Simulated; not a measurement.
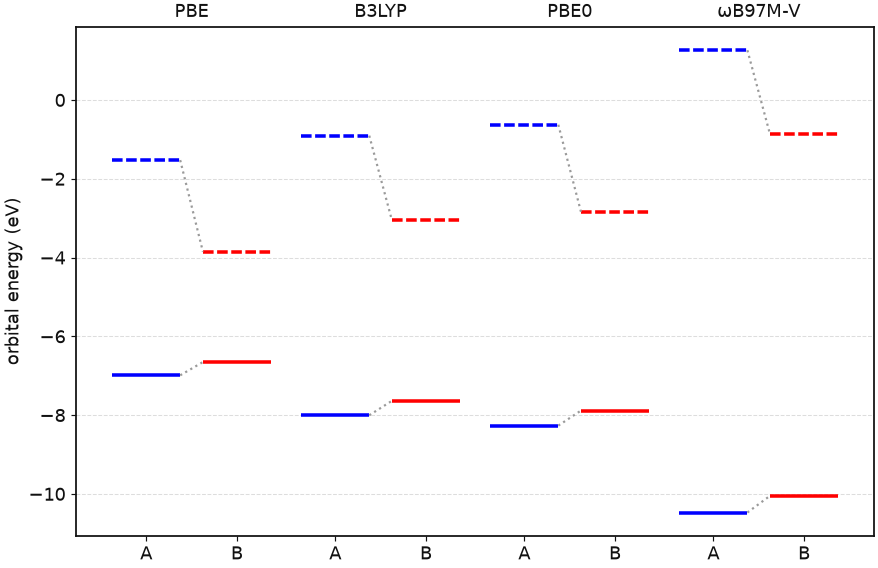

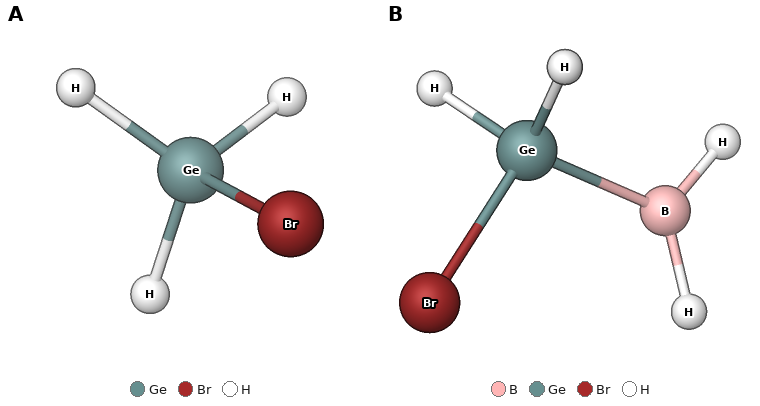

One change: A, GeH₃Br (SMILES [GeH3][Br]), becomes B, BGeH₄Br (SMILES [BH2][GeH2][Br]). H on Ge is replaced by BH₂. HOMO (solid) and LUMO (dashed) computed in def2-TZVPP at PBE0-D4/def2-TZVP geometries, both minima by their frequencies, gas phase. Empty levels above zero depend strongly on the basis.

What does the change do to HOMO and LUMO?

Answer. PBE: the HOMO rises by 0.34 eV, the LUMO falls by 2.32 eV, and the separation goes from 5.46 to 2.80 eV. B3LYP: the HOMO rises by 0.37 eV, the LUMO falls by 2.15 eV, and the separation goes from 7.10 to 4.58 eV. PBE0: the HOMO rises by 0.38 eV, the LUMO falls by 2.21 eV, and the separation goes from 7.64 to 5.04 eV. ωB97M-V: the HOMO rises by 0.43 eV, the LUMO falls by 2.14 eV, and the separation goes from 11.74 to 9.17 eV.

Do the functionals agree on the effect?

Answer. They agree on the direction for both levels; the HOMO shift lies between 0.34 and 0.43 eV and the LUMO shift between −2.32 and −2.14 eV, while the separations themselves differ by up to 6.4 eV between functionals.
